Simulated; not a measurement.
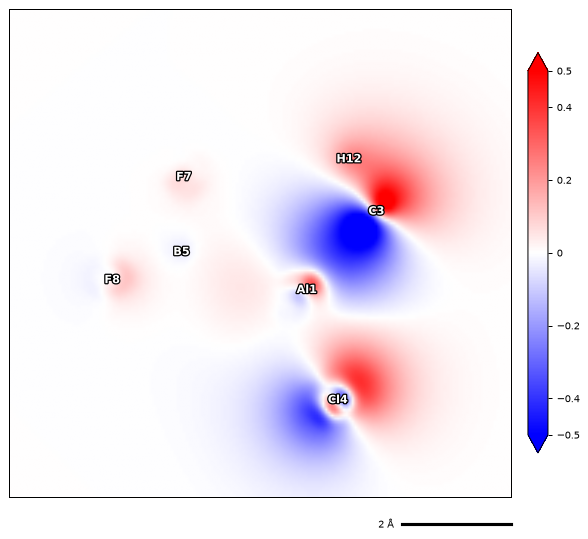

The picture shows: C2H8AlBClF2N. The HOMO on the plane of atoms F7, B5 and F8 (values in Å⁻³ᐟ²; the overall sign is arbitrary).

The product side of a reaction path; geometry: PBE0-D4/def2-TZVP.

Method: RKS PBE0-D4/def2-TZVPP.

| atom | x (Å) | y (Å) | z (Å) |
| --- | --- | --- | --- |
| Al | -0.9400 | -0.0086 | -0.2939 |
| C | 0.4128 | -0.8661 | 1.2651 |
| C | -0.6371 | -0.7494 | -2.0508 |
| Cl | -2.8184 | -0.0764 | 0.6662 |
| B | 1.0868 | 0.6432 | 0.8878 |
| N | -0.0152 | 1.5706 | 0.1775 |
| F | 2.0969 | 0.4773 | -0.0433 |
| F | 1.4936 | 1.2151 | 2.0670 |
| H | 1.3438 | -1.3480 | 1.5727 |
| H | 0.0384 | -1.6270 | 0.5488 |
| H | -0.2585 | -0.8542 | 2.1249 |
| H | 0.4275 | -0.7387 | -2.3001 |
| H | -1.1676 | -0.1764 | -2.8170 |
| H | -0.9910 | -1.7815 | -2.1216 |
| H | -0.4862 | 2.1675 | 0.8488 |
| H | 0.4142 | 2.1524 | -0.5323 |

Question: Describe this orbital and give its energy.

Answer: By Hirshfeld shares it lies mainly on C3 (about 35 %), Cl4 (about 25 %), Al1 (about 15 %) and N6 (about 5 %). Its energy is −8.61 eV.

Run time: the PBE0-D4/def2-TZVPP run behind this (16 atoms in its input) needed 8.5 s on one NVIDIA H100 GPU, with 4 threads of AMD EPYC 7R13. The host and GPU were shared with other jobs. The program was a development build.
